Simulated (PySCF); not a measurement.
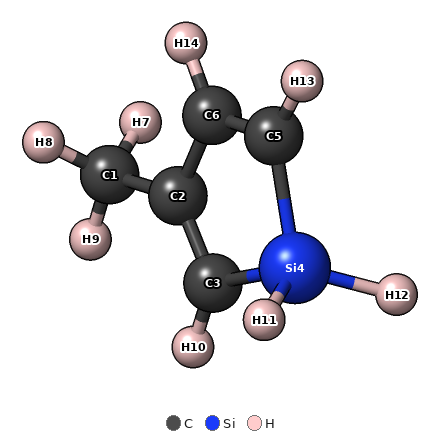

C₅H₈Si, SMILES CC1=C[SiH2]C=C1. Vertical core-electron binding energies by ΔSCF (PBE, pcX-2 on the ionised atom, pcseg-1 elsewhere, spin-free X2C; PySCF 2.14.0, at a PBE0-D3(BJ)/def2-SVP geometry (no frequency check)), gas phase, against the vacuum level. One atom of each kind was ionised; within a panel, areas follow the number of like atoms and 2j + 1 (2p levels are split by first-order spin-orbit coupling, an approximation), each panel is scaled alone, Gaussians of 0.4 eV full width. Only the regions named are shown. Lines closer than the width merge in the curve.

**Predict the C 1s, Si 2p and Si 1s photoelectron lines.**

```csv
level,atoms,binding energy (eV)
C 1s,C1,289.9
C 1s,C2,289.8
C 1s,C6,289.6
C 1s,C5,288.8
C 1s,C3,288.5
Si 2p1/2,Si4,106.3
Si 2p3/2,Si4,105.7
Si 1s,Si4,1842.8
```

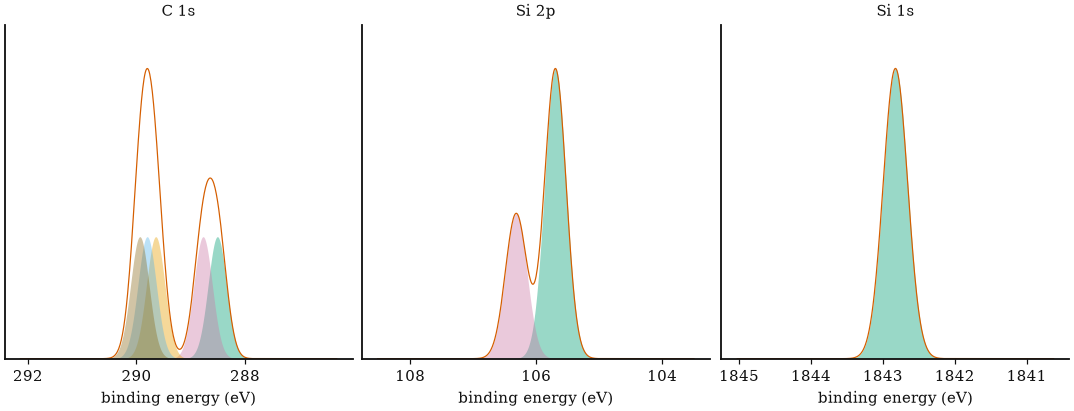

Run time: the PySCF run behind this (14 atoms in its input) needed 28 s of wall time on one thread of Arm Neoverse V2, with a peak memory of 0.69 GiB. The host was shared with other jobs.
